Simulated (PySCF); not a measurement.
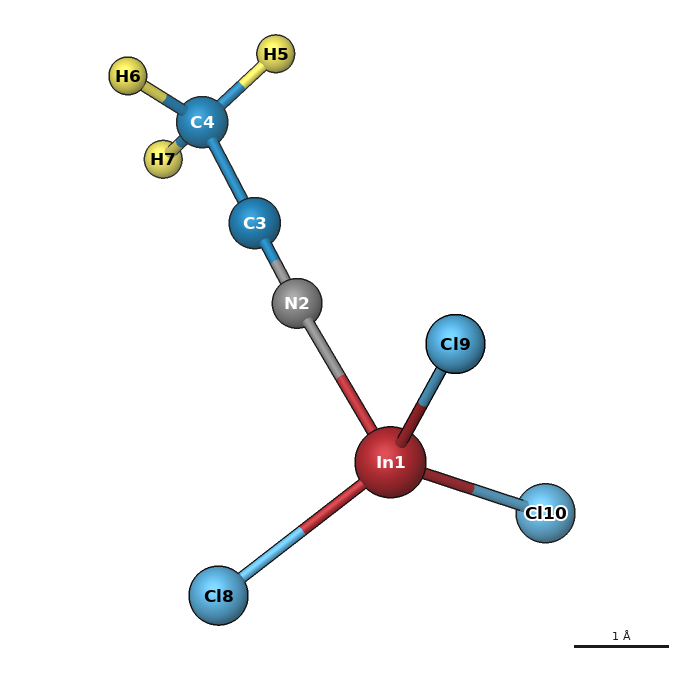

Computed geometry: PBE0-D3(BJ)/def2-SVP optimisation. No frequency run is at hand to confirm it as a minimum.

Estimate the angles N2–In1–Cl8, N2–In1–Cl9, N2–In1–Cl10, Cl8–In1–Cl9, Cl8–In1–Cl10, Cl9–In1–Cl10, In1–N2–C3, N2–C3–C4, C3–C4–H5, C3–C4–H6, C3–C4–H7.

```json
{"angle": "N2–In1–Cl8", "degrees": "99.5"}
{"angle": "N2–In1–Cl9", "degrees": "98.3"}
{"angle": "N2–In1–Cl10", "degrees": "97.3"}
{"angle": "Cl8–In1–Cl9", "degrees": "118.6"}
{"angle": "Cl8–In1–Cl10", "degrees": "119.1"}
{"angle": "Cl9–In1–Cl10", "degrees": "116.1"}
{"angle": "In1–N2–C3", "degrees": "177.6"}
{"angle": "N2–C3–C4", "degrees": "179.7"}
{"angle": "C3–C4–H5", "degrees": "109.5"}
{"angle": "C3–C4–H6", "degrees": "109.7"}
{"angle": "C3–C4–H7", "degrees": "109.7"}
```

Cost: the PBE0-D3(BJ)/def2-SVP geometry optimisation behind this (10 atoms in its input) took 2.3 min of wall time on one thread of Arm Neoverse V1, with a peak memory of 0.53 GiB. The host was shared, so the time is rough.
